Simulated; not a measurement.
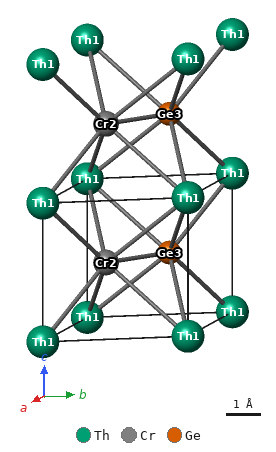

This is the input geometry for a relaxation of solid ThCrGe (built on the BaPtSb type) (coarse preliminary run). A ball-and-stick model of the cell of the calculation, repeated 1 × 1 × 2 with one cell outlined, seen slightly off an axis.

Case: volume 23.834 Å^3/atom.

Theory: DFT PBEsol, scalar-relativistic, plane waves, PAW.

Input
```yaml
crystal:
  lattice:
    - [4.4346469262, 0.0, 0.0]
    - [-2.2173234631, 3.8405168949, 0.0]
    - [0.0, 0.0, 4.1981908021]
  atoms:
    - { symbol: Th, position: [0.0, 0.0, 0.0] }
    - { symbol: Cr, position: [0.6666666667, 0.3333333333, 0.5], spin: 3.63 }
    - { symbol: Ge, position: [0.3333333333, 0.6666666667, 0.5] }
basis:
  ecutwfc: 420
  ecutrho_ratio: 4
kpoints:
  mp_grid: { grid: [6, 6, 4] }
hamiltonian:
  xc: pbesol
scf:
  occupations: { method: gaussian, width: 0.05 }
output:
  forces: true
  stress: true
  eigenvalues: true
  populations: true
magnetization:
  spin_polarized: true
relax:
  f_tol: 0.04
  max_steps: 40
  cell: { stress_tol: 0.4, fix: [volume] }
```

Run as
```bash
dft run input.yaml --threads 4 --pin off --max-ram 4096MiB --backend cpu --events-out ev --progress --plain --runs-dir out
```

Where does the relaxation end?

Answer. The atoms keep their places relative to the cell (all moves are under 0.005 Å). The drawn cell changes at constant volume: a = b 4.435 → 4.465 Å (+0.7 %), c 4.198 → 4.142 Å (−1.3 %). Among the contacts that change: Cr2–Ge3 2.560 → 2.578 Å, Th1–Cr2 3.311 → 3.307 Å, Th1–Ge3 3.311 → 3.307 Å. The space group stays P-6m2 (No. 187). The energy falls by 1.3 meV per atom in 1 accepted move (2 points after the start). All forces vanish by symmetry, so only the cell relaxes. The pressure goes from −7.83 to −8.10 GPa. At 1 point the geometry stayed and the basis and grid were re-selected for the new cell (energy shift of less than 0.05 meV per atom at most each time).

History of the run:

| step | E − E(0), meV/atom | pressure, GPa | note |
| --- | --- | --- | --- |
| 0 | 0.00 | -7.83 |  |
| 1 | -1.29 | -8.10 |  |
| 2 | -1.29 | -8.10 | same geometry, new basis |

Final geometry:

```
Th Cr Ge
1.0
     4.46466    0.00000    0.00000
    -2.23233    3.86651    0.00000
     0.00000    0.00000    4.14194
Th Cr Ge
1 1 1
Direct
  0.00000 0.00000 0.00000
  0.66667 0.33333 0.50000
  0.33333 0.66667 0.50000
```

After the run, drawn alike:

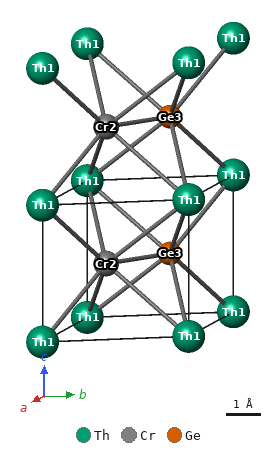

Limits of the set-up: the k-point mesh is coarse for a cell with partly filled bands.

A run of the PBEsol fixed-volume relaxation behind this (3 atoms in its input) needed 25 s on 4 threads (processor not recorded). The program was a development build.
